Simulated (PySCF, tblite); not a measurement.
# SiBH₅: bond homolysis, EPR parameters, part 2 of 4

tblite 0.8.0 and PySCF 2.14.0. Atoms count from 0.

### Step 9. Relaxing the molecule with GFN2-xTB

This step treats SiBH4 radical, labelled `[BH][SiH3]` (the label fixes atoms and charge, not where charge and spin sit).

What the job is given:

```
{"job": {"kind": "relax", "xc": "GFN2-xTB", "basis": "xTB"}, "charge": 0, "multiplicity": 2}
B      1.214700    -0.104700    -0.017100
Si    -0.816500     0.113200    -0.050500
H      1.710900    -1.209300     0.003400
H     -1.282600    -0.231000     1.334300
H     -1.292400     1.481000    -0.329600
H     -1.466900    -0.856400    -0.985600
```

What it wrote:

```text
step      E/eV     max force
  0    -132.47488    1.555
  1    -132.54579    1.251
  2    -132.62920    0.953
  3    -132.64310    0.308
  4    -132.64958    0.251
  5    -132.65612    0.195
  6    -132.65831    0.196
  7    -132.67155    0.278
  8    -132.67961    0.239
  9    -132.68327    0.151
 10    -132.68459    0.158
 11    -132.68650    0.143
 12    -132.68919    0.199
 13    -132.69259    0.226
 14    -132.69581    0.171
 15    -132.69789    0.094
 16    -132.69880    0.091
 17    -132.69958    0.114
 18    -132.70066    0.114
 19    -132.70183    0.083
 20    -132.70268    0.090
 21    -132.70323    0.104
 22    -132.70372    0.083
 23    -132.70403    0.088
 24    -132.70426    0.046
 25    -132.70436    0.030
 26    -132.70444    0.034
 27    -132.70463    0.055
 28    -132.70488    0.074
 29    -132.70515    0.059
 30    -132.70530    0.036
 31    -132.70539    0.036
 32    -132.70550    0.044
 33    -132.70574    0.080
 34    -132.70618    0.113
 35    -132.70671    0.109
 36    -132.70709    0.056
 37    -132.70724    0.037
 38    -132.70731    0.033
 39    -132.70744    0.039
 40    -132.70769    0.047
 41    -132.70803    0.043
 42    -132.70819    0.067
 43    -132.70802    0.095
 44    -132.70828    0.011
 45    -132.70828    0.005
```

Hardware: 1 thread of Arm Neoverse V2, shared host.

Step by step: (not every step is listed)

| step | energy from step 0 (eV) | largest force (eV/Å) |
| --- | --- | --- |
| 0 | 0.0000 | 1.5550 |
| 1 | -0.0709 | 1.2514 |
| 2 | -0.1543 | 0.9530 |
| 3 | -0.1682 | 0.3084 |
| 4 | -0.1747 | 0.2506 |
| 5 | -0.1812 | 0.1948 |
| 6 | -0.1834 | 0.1959 |
| 7 | -0.1967 | 0.2785 |
| 8 | -0.2047 | 0.2389 |
| 11 | -0.2116 | 0.1430 |
| 14 | -0.2209 | 0.1709 |
| 17 | -0.2247 | 0.1139 |
| 20 | -0.2278 | 0.0904 |
| 23 | -0.2291 | 0.0880 |
| 26 | -0.2296 | 0.0341 |
| 29 | -0.2303 | 0.0589 |
| 32 | -0.2306 | 0.0442 |
| 35 | -0.2318 | 0.1085 |
| 38 | -0.2324 | 0.0332 |
| 40 | -0.2328 | 0.0466 |
| 41 | -0.2331 | 0.0435 |
| 42 | -0.2333 | 0.0669 |
| 43 | -0.2331 | 0.0953 |
| 44 | -0.2334 | 0.0108 |
| 45 | -0.2334 | 0.0055 |

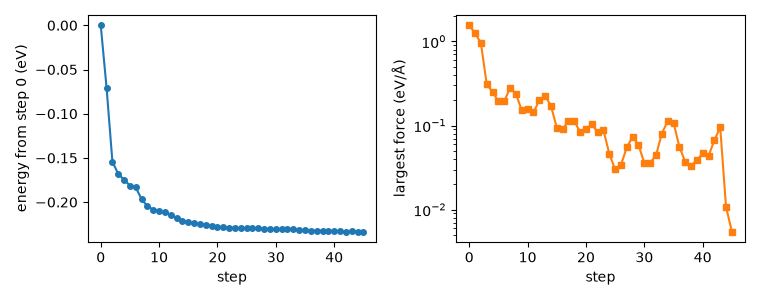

Energy and largest force along the relaxation.

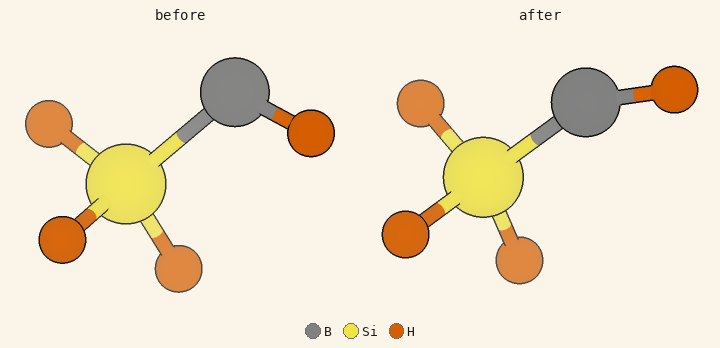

Before and after, at one scale.

Distances of close pairs at the start and the end, largest changes first:

| bond | before (Å) | after (Å) | change (Å) |
| --- | --- | --- | --- |
| B0–Si1 | 2.043 | 1.908 | -0.135 |
| B0–H2 | 1.211 | 1.158 | -0.053 |
| Si1–H3 | 1.501 | 1.476 | -0.026 |
| Si1–H5 | 1.496 | 1.483 | -0.013 |
| Si1–H4 | 1.475 | 1.476 | +0.001 |

The end geometry stands in the next job.

### Step 10. Vibrational analysis with GFN2-xTB

What the job is given:

```
{"job": {"kind": "ir", "xc": "GFN2-xTB", "basis": "xTB"}, "charge": 0, "multiplicity": 2}
B      1.067246    -0.329390     0.155520
Si    -0.803575     0.015722     0.009521
H      1.983913    -0.949672    -0.184614
H     -1.486845    -0.176459     1.303205
H     -1.066032     1.410553    -0.394634
H     -1.627539    -0.777925    -0.933998
```

What it wrote:

```text
mode    cm-1     km/mol
  1     110.0      2.33
  2     328.8      7.19
  3     500.9     59.45
  4     520.7     13.42
  5     774.7     82.83
  6     787.0     93.41
  7     847.1    371.22
  8     861.7    168.46
  9    2076.9    392.94
 10    2139.9    486.68
 11    2155.5    151.63
 12    2751.9    101.51
ZPE 82.872  H(298)-E 97.596  G(298)-E 15.609 kJ/mol  S 274.99 J/(mol K)
```

Hardware: 1 thread of Arm Neoverse V2, shared host.

The strongest bands and the atoms that carry them (share of the mass-weighted mode):

| cm⁻¹ | km/mol | atoms |
| --- | --- | --- |
| 775 | 82.8 | B0 32 %, H4 28 %, H3 28 % |
| 787 | 93.4 | B0 34 %, Si1 23 %, H3 20 %, H4 20 % |
| 847 | 371.2 | H5 39 %, H4 28 %, H3 28 % |
| 862 | 168.5 | H5 51 %, H3 23 %, H4 23 % |
| 2077 | 392.9 | H5 90 % |
| 2140 | 486.7 | H4 51 %, H3 45 % |
| 2156 | 151.6 | H3 48 %, H4 43 % |
| 2752 | 101.5 | H2 91 % |

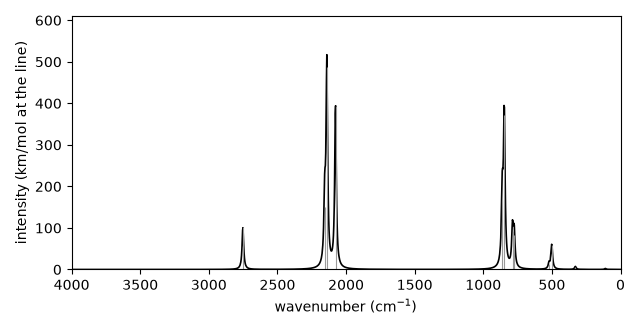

The infrared spectrum from these modes, unscaled. Lines are broadened to a width of 14 cm⁻¹ (Lorentzian).

### Step 11. Geometry optimisation at PBE0-D3(BJ)/def2-SVP

This step treats SiBH4 radical, labelled `[BH][SiH3]` (the label fixes atoms and charge, not where charge and spin sit).

Settings changed since step 10:

```diff
@@ -1,2 +1,2 @@
-{"job": {"kind": "ir", "xc": "GFN2-xTB", "basis": "xTB"}, "charge": 0, "multiplicity": 2}
+{"job": {"xc": "PBE0", "basis": "def2-SVP", "d3": "d3bj", "grid": 1, "kind": "geom"}, "charge": 0, "multiplicity": 2}
 B      1.067246    -0.329390     0.155520
```

What it wrote:

```text
step   0  E = -316.34620574  max force = 0.023761
step   1  E = -316.35028016  max force = 0.002993
step   2  E = -316.35037414  max force = 0.001022
step   3  E = -316.35038562  max force = 0.000128
optimisation converged
```

Wall time 3.4 s (1 thread of Arm Neoverse V2, shared host).

Along the way:

| step | energy from step 0 (eV) | largest force component (eV/Å) |
| --- | --- | --- |
| 0 | 0.0000 | 1.2218 |
| 1 | -0.1109 | 0.1539 |
| 2 | -0.1134 | 0.0526 |
| 3 | -0.1137 | 0.0066 |

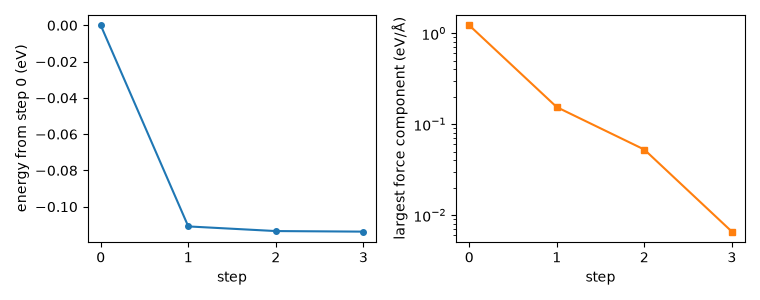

Energy and largest force along the relaxation.

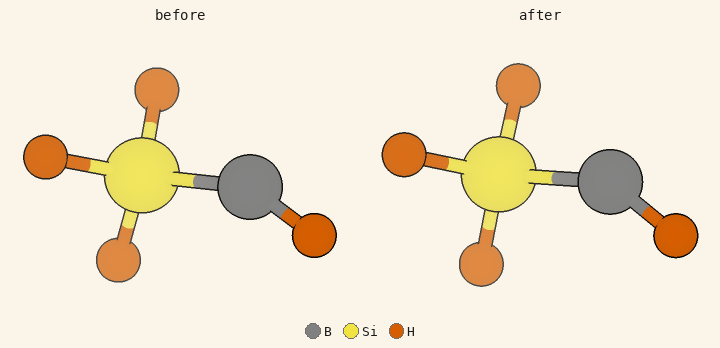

The geometry before (left) and after (right).

Close pairs (by a distance rule), those that changed most:

| bond | before (Å) | after (Å) | change (Å) |
| --- | --- | --- | --- |
| B0–Si1 | 1.908 | 1.984 | +0.076 |
| B0–H2 | 1.158 | 1.203 | +0.045 |
| Si1–H3 | 1.476 | 1.498 | +0.023 |
| Si1–H4 | 1.476 | 1.498 | +0.022 |
| Si1–H5 | 1.483 | 1.501 | +0.018 |

The end geometry stands in the next job.

| at the end point | value |
| --- | --- |
| point group (found at 0.08 Å tolerance) | Cs |
| rotational constants (GHz, main isotopes) | 79.618, 11.617, 11.508 |
| dipole moment (D) | 0.48 |
| ⟨S²⟩ | 0.753 |

### Step 12. Harmonic vibrations (SiBH4 radical, [BH][SiH3]): PBE0-D3(BJ)/def2-SVP

What the job is given:

```
{"job": {"xc": "PBE0", "basis": "def2-SVP", "d3": "d3bj", "grid": 2, "kind": "hessian"}, "charge": 0, "multiplicity": 2}
B      1.085587    -0.291438     0.194082
Si    -0.864046     0.018912    -0.002852
H      1.999296    -0.968563    -0.198213
H     -1.486050    -0.179750     1.345594
H     -1.055495     1.450709    -0.399678
H     -1.606683    -0.837630    -0.986109
```

What it wrote:

```text
coarse grid: 5192 points
cycle   1  E = -316.3029737362  dE = -1.982e-01  |g| = 7.257e-02  |ddm| = 1.538e+00
cycle   2  E = -316.3088734494  dE = -5.900e-03  |g| = 2.603e-02  |ddm| = 2.099e-01
cycle   3  E = -316.3095023783  dE = -6.289e-04  |g| = 1.402e-02  |ddm| = 6.423e-02
cycle   4  E = -316.3097163914  dE = -2.140e-04  |g| = 2.203e-03  |ddm| = 2.980e-02
cycle   5  E = -316.3097250818  dE = -8.690e-06  |g| = 5.712e-04  |ddm| = 6.490e-03
final grid: 44624 points
cycle   6  E = -316.3503792889  dE = -5.512e-06  |g| = 9.427e-04  |ddm| = 6.768e-03
cycle   7  E = -316.3503796423  dE = -3.533e-07  |g| = 7.124e-04  |ddm| = 2.614e-03
cycle   8  E = -316.3503801056  dE = -4.633e-07  |g| = 4.885e-05  |ddm| = 1.178e-03
cycle   9  E = -316.3503801086  dE = -3.092e-09  |g| = 1.496e-05  |ddm| = 1.197e-04
cycle  10  E = -316.3503801091  dE = -4.172e-10  |g| = 4.856e-06  |ddm| = 6.003e-05
cycle  11  E = -316.3503801091  dE = -3.496e-11  |g| = 1.824e-06  |ddm| = 1.451e-05
converged SCF energy = -316.3503801091

mode    cm-1
  1    -112.2
  2     411.4
  3     597.6
  4     619.8
  5     679.0
  6     874.0
  7     921.0
  8     941.2
  9    2190.2
 10    2211.2
 11    2214.4
 12    2692.9
ZPE 86.520  H(298)-E 100.632  G(298)-E 19.399 kJ/mol  S 272.46 J/(mol K)
```

It took 25 s on 1 thread of Arm Neoverse V2, shared host; peak memory 0.75 GiB.

Zero-point energy 86.52 kJ/mol (xTB gave 82.87). The log holds an imaginary mode, so this geometry is no minimum and the value is not that of one.

### Step 13. Geometry optimisation at PBE0-D3(BJ)/def2-SVP

This step treats SiBH₄ radical, labelled `[BH][SiH3]` (the label fixes atoms and charge, not where charge and spin sit).

What the job is given:

```
{"job": {"xc": "PBE0", "basis": "def2-SVP", "d3": "d3bj", "grid": 1, "kind": "geom"}, "charge": 0, "multiplicity": 2}
B      1.087656    -0.283620     0.185469
Si    -0.863387     0.021311    -0.005380
H      1.971958    -1.068341    -0.089599
H     -1.432767    -0.231330     1.361437
H     -1.121901     1.453113    -0.362932
H     -1.607112    -0.840672    -0.983056
```

What it wrote:

```text
step   0  E = -316.35035702  max force = 0.003617
step   1  E = -316.34858340  max force = 0.027763
step   2  E = -316.35006201  max force = 0.009561
step   3  E = -316.35032835  max force = 0.001854
step   4  E = -316.35035564  max force = 0.001071
step   5  E = -316.35039292  max force = 0.000387
step   6  E = -316.35039632  max force = 0.000201
optimisation converged
```

Run time: 6.5 s. Hardware: 1 thread of Arm Neoverse V2, shared host.

Relaxation path: (the energy doesn't fall at every step)

| step | energy from step 0 (eV) | largest force component (eV/Å) |
| --- | --- | --- |
| 0 | 0.0000 | 0.1860 |
| 1 | 0.0483 | 1.4276 |
| 2 | 0.0080 | 0.4916 |
| 3 | 0.0008 | 0.0953 |
| 4 | 0.0000 | 0.0551 |
| 5 | -0.0010 | 0.0199 |
| 6 | -0.0011 | 0.0103 |

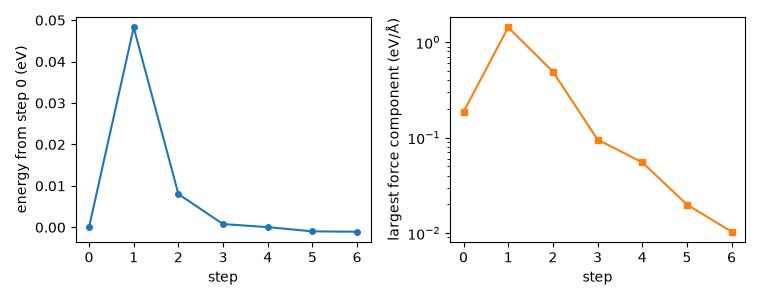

Energy and largest force along the relaxation.

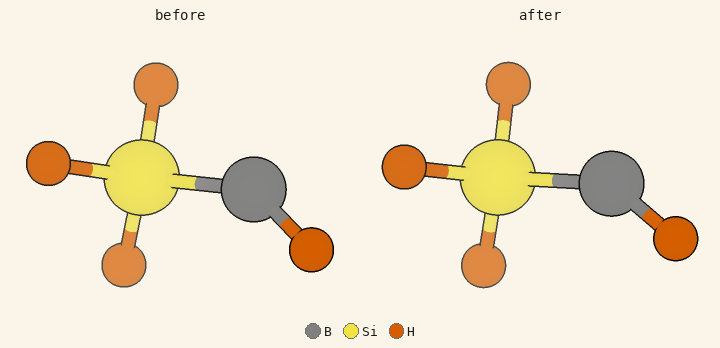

Before and after, at one scale.

Close pairs (by a distance rule), those that changed most:

| bond | before (Å) | after (Å) | change (Å) |
| --- | --- | --- | --- |
| B0–H2 | 1.214 | 1.203 | -0.011 |
| Si1–H3 | 1.502 | 1.500 | -0.002 |
| Si1–H4 | 1.498 | 1.497 | -0.001 |
| B0–Si1 | 1.984 | 1.984 | -0.000 |
| Si1–H5 | 1.501 | 1.501 | -0.000 |

The next job starts from the end point, and lists it.

| at the end point | value |
| --- | --- |
| point group (found at 0.08 Å tolerance) | C1 |
| rotational constants (GHz, main isotopes) | 79.522, 11.627, 11.516 |
| dipole moment (D) | 0.48 |
| ⟨S²⟩ | 0.753 |

### Step 14. Harmonic vibrations (SiBH4 radical, [BH][SiH3]): PBE0-D3(BJ)/def2-SVP

What the job is given:

```
{"job": {"xc": "PBE0", "basis": "def2-SVP", "d3": "d3bj", "grid": 2, "kind": "hessian"}, "charge": 0, "multiplicity": 2}
B      1.088703    -0.238231     0.196247
Si    -0.873184    -0.012841     0.009610
H      2.014110    -0.926027    -0.145971
H     -1.447230    -0.311956     1.362701
H     -1.171742     1.416730    -0.320845
H     -1.576460    -0.876674    -0.995736
```

What it wrote:

```text
coarse grid: 5192 points
cycle   1  E = -316.3030498634  dE = -1.981e-01  |g| = 7.246e-02  |ddm| = 1.538e+00
cycle   2  E = -316.3089458529  dE = -5.896e-03  |g| = 2.577e-02  |ddm| = 2.096e-01
cycle   3  E = -316.3095646067  dE = -6.188e-04  |g| = 1.398e-02  |ddm| = 6.372e-02
cycle   4  E = -316.3097772719  dE = -2.127e-04  |g| = 2.214e-03  |ddm| = 2.974e-02
cycle   5  E = -316.3097860445  dE = -8.773e-06  |g| = 5.732e-04  |ddm| = 6.509e-03
final grid: 44624 points
cycle   6  E = -316.3503894704  dE = -5.521e-06  |g| = 9.327e-04  |ddm| = 6.998e-03
cycle   7  E = -316.3503898282  dE = -3.578e-07  |g| = 7.036e-04  |ddm| = 2.610e-03
cycle   8  E = -316.3503902826  dE = -4.544e-07  |g| = 5.391e-05  |ddm| = 1.169e-03
cycle   9  E = -316.3503902904  dE = -7.814e-09  |g| = 2.438e-05  |ddm| = 1.767e-04
cycle  10  E = -316.3503902951  dE = -4.709e-09  |g| = 1.602e-05  |ddm| = 1.567e-04
cycle  11  E = -316.3503902986  dE = -3.498e-09  |g| = 1.178e-05  |ddm| = 1.548e-04
cycle  12  E = -316.3503903014  dE = -2.800e-09  |g| = 6.232e-06  |ddm| = 1.927e-04
cycle  13  E = -316.3503903025  dE = -1.061e-09  |g| = 9.958e-07  |ddm| = 1.920e-04
cycle  14  E = -316.3503903025  dE = -1.069e-11  |g| = 2.948e-07  |ddm| = 1.809e-05
converged SCF energy = -316.3503903025

mode    cm-1
  1     -76.4
  2     409.7
  3     582.0
  4     625.6
  5     680.7
  6     874.6
  7     917.5
  8     943.7
  9    2191.0
 10    2203.9
 11    2216.7
 12    2694.8
ZPE 86.231  H(298)-E 100.543  G(298)-E 18.908 kJ/mol  S 273.81 J/(mol K)
```

Run time: 26 s. Hardware: 1 thread of Arm Neoverse V2, shared host; peak memory 0.74 GiB.

Zero-point energy 86.23 kJ/mol (xTB gave 82.87). The log holds an imaginary mode, so this geometry is no minimum and the value is not that of one.

### Step 15. Single point (SiBH₄ radical, [BH][SiH3]): M06-2X/def2-TZVP

Geometry: PBE0-D3(BJ)/def2-SVP.

What the job is given:

```
{"job": {"kind": "sp", "xc": "M06-2X", "basis": "def2-TZVP", "grid": 3}, "charge": 0, "multiplicity": 2}
B      1.088703    -0.238231     0.196247
Si    -0.873184    -0.012841     0.009610
H      2.014110    -0.926027    -0.145971
H     -1.447230    -0.311956     1.362701
H     -1.171742     1.416730    -0.320845
H     -1.576460    -0.876674    -0.995736
```

What it wrote:

```text
coarse grid: 21480 points
cycle   1  E = -316.5847332110  dE = -1.730e-01  |g| = 1.065e-01  |ddm| = 1.165e+00
cycle   2  E = -316.5972800109  dE = -1.255e-02  |g| = 4.220e-02  |ddm| = 2.102e-01
cycle   3  E = -316.5989681401  dE = -1.688e-03  |g| = 1.634e-02  |ddm| = 5.931e-02
cycle   4  E = -316.5993725899  dE = -4.044e-04  |g| = 4.280e-03  |ddm| = 3.393e-02
cycle   5  E = -316.5994070305  dE = -3.444e-05  |g| = 1.622e-03  |ddm| = 9.284e-03
cycle   6  E = -316.5994120378  dE = -5.007e-06  |g| = 4.503e-04  |ddm| = 3.808e-03
final grid: 72464 points
cycle   7  E = -316.5990562183  dE = -4.892e-06  |g| = 9.497e-04  |ddm| = 4.319e-03
cycle   8  E = -316.5990565607  dE = -3.424e-07  |g| = 3.772e-04  |ddm| = 8.927e-04
cycle   9  E = -316.5990566283  dE = -6.760e-08  |g| = 1.046e-04  |ddm| = 3.230e-04
cycle  10  E = -316.5990566634  dE = -3.502e-08  |g| = 4.330e-05  |ddm| = 2.952e-04
cycle  11  E = -316.5990566764  dE = -1.303e-08  |g| = 3.073e-05  |ddm| = 1.523e-04
cycle  12  E = -316.5990566892  dE = -1.277e-08  |g| = 2.329e-05  |ddm| = 1.853e-04
cycle  13  E = -316.5990567036  dE = -1.445e-08  |g| = 1.332e-05  |ddm| = 3.199e-04
cycle  14  E = -316.5990567081  dE = -4.451e-09  |g| = 5.632e-06  |ddm| = 2.205e-04
converged SCF energy = -316.5990567081
```

It took 8.4 s on 1 thread of Arm Neoverse V2, shared host.

### Step 16. Relaxing the molecule with GFN2-xTB

This step treats BH2 radical, labelled `[BH2]` (the label fixes atoms and charge, not where charge and spin sit).

What the job is given:

```
{"job": {"kind": "relax", "xc": "GFN2-xTB", "basis": "xTB"}, "charge": 0, "multiplicity": 2}
B      1.214700    -0.104700    -0.017100
H      1.939200     0.856100     0.004200
H      1.710900    -1.209300     0.003400
```

What it wrote:

```text
step      E/eV     max force
  0     -57.88983    1.362
  1     -57.93286    0.829
  2     -57.95264    0.280
  3     -57.95413    0.178
  4     -57.95727    0.174
  5     -57.95928    0.136
  6     -57.95993    0.056
  7     -57.96002    0.008
```

Hardware: 1 thread of Arm Neoverse V2, shared host.

The steps of the relaxation:

| step | energy from step 0 (eV) | largest force (eV/Å) |
| --- | --- | --- |
| 0 | 0.0000 | 1.3622 |
| 1 | -0.0430 | 0.8289 |
| 2 | -0.0628 | 0.2800 |
| 3 | -0.0643 | 0.1783 |
| 4 | -0.0674 | 0.1736 |
| 5 | -0.0694 | 0.1357 |
| 6 | -0.0701 | 0.0560 |
| 7 | -0.0702 | 0.0082 |

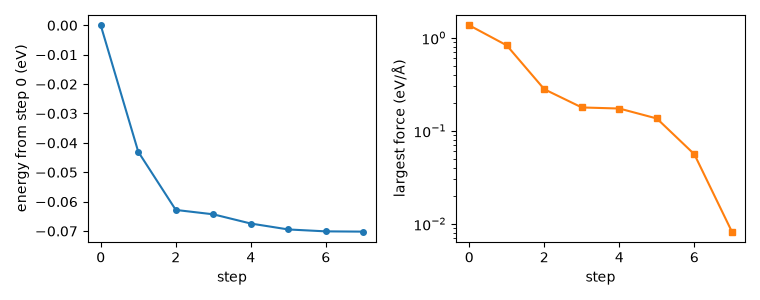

Energy and largest force along the relaxation.

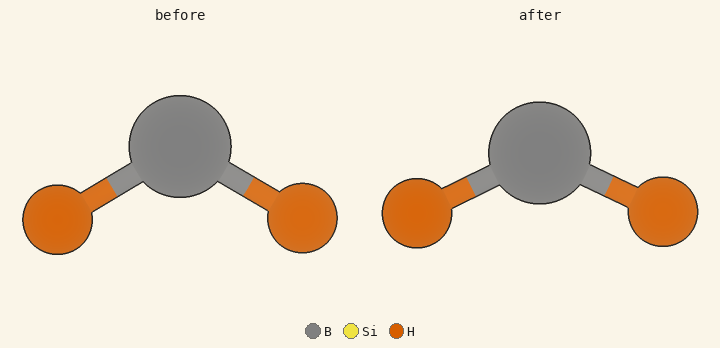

Before and after, at one scale.

Distances of close pairs at the start and the end, largest changes first:

| bond | before (Å) | after (Å) | change (Å) |
| --- | --- | --- | --- |
| B0–H2 | 1.211 | 1.160 | -0.052 |
| B0–H1 | 1.204 | 1.159 | -0.044 |

The next job starts from the end point, and lists it.

(Part 2 of 4 ends here.)
